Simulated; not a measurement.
```xyz
6

C    -0.6875    0.6370   -0.5984
Au    0.6326   -0.7977   -0.1533
O    -1.9805    0.5562   -0.3898
H    -0.4323    1.5002   -1.2693
H    -2.4884    1.2535   -0.8663
H     1.6654   -2.0647   -0.0981
```

Geometry: PBE-D3(BJ)/def2-SVP; core potentials replace the inner electrons of Au.

Computed with an electronic-structure code, isolated molecule in a Gaussian basis; Kohn-Sham density functional theory, functional PBE0.

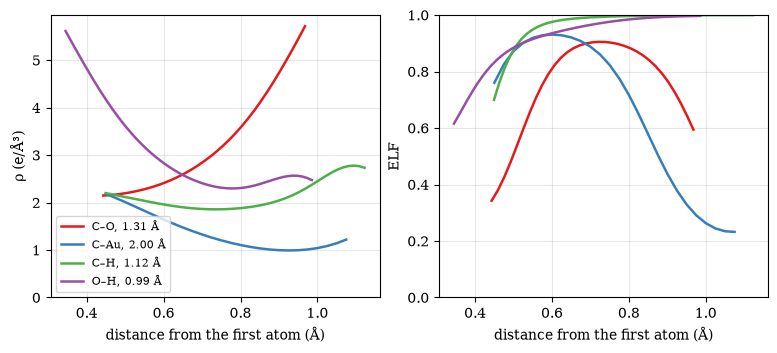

CH₃AuO. Electron density and electron localisation function along straight lines between neighbouring atoms. The curves leave out the atomic cores.

What can be read from the curves?

C–O (1.31 Å): ρ is about 2.6 e/Å³ halfway; the ELF peaks at about 0.90 between the atoms: a shared but strongly polarised pair.
C–Au (2.00 Å): ρ at the midpoint is about 1 e/Å³; the ELF peaks at about 0.95 in the valence shell of C, 0.6 Å from its nucleus, and is about 0.25 at the midpoint.
C–H (1.12 Å): ρ is about 2 e/Å³ halfway; the ELF climbs to about 1 towards the hydrogen, as it does in any bond to H; an ordinary covalent bond to hydrogen.
O–H (0.99 Å): ρ is about 3.7 e/Å³ halfway; the ELF climbs to about 1 towards the hydrogen (an ordinary covalent bond to hydrogen).

Cost: the run behind this (6 atoms in its input) took 3.6 s on one thread of Intel Xeon 6975P-C (Granite Rapids). Launch command: `dft run input.yaml --threads 1 --pin off --max-ram 2610MiB --events-out events.jsonl --progress --plain --runs-dir runs`. The host was shared with other jobs. The program was a development build.
